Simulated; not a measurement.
# Relaxation around Al on the Si site in SiC

Al on the Si site in SiC, a crystal with space group F4̄3m: charge state +1, in a supercell of 54 atoms whose total spin moment was set to 2 μB. The atoms were relaxed with PBE.

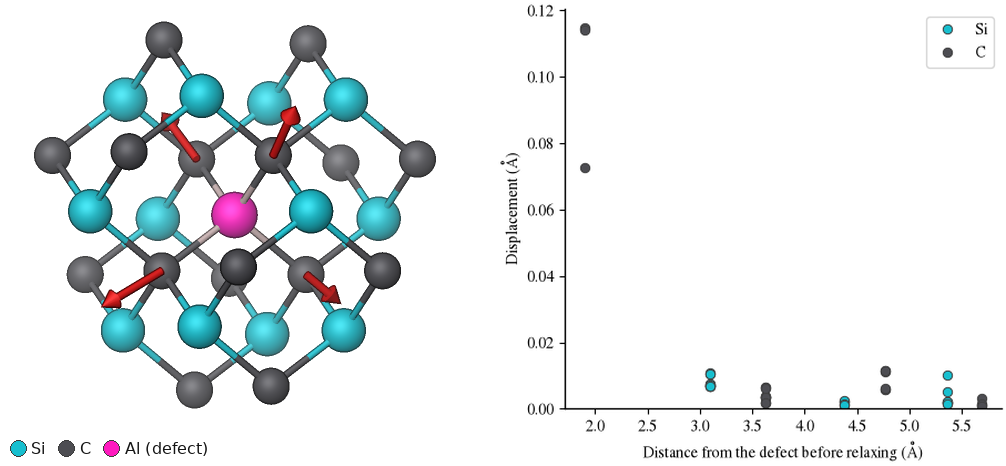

Left: the surroundings of the defect before relaxing, with arrows 13 times as long as the displacements. Right: how far each other atom moves.

The nearest neighbours of the Al atom are four C. Their distance from it grows from 1.90 to 2.00 Å on average. They don't all do so alike: afterwards they lie between 1.95 and 2.02 Å away. The largest displacement of another atom is 0.11 Å; beyond 4.6 Å, half the shortest distance between a defect and its periodic image, no atom moves by more than 0.02 Å.

Cost of the run (relaxation of atoms, PBE, spin-polarised, AlSi26C27, 54 atoms, charge +1, k-mesh 1×1×1, cutoff 420 eV): 72 s of wall time on 4 threads of Arm Neoverse V1, shared host.
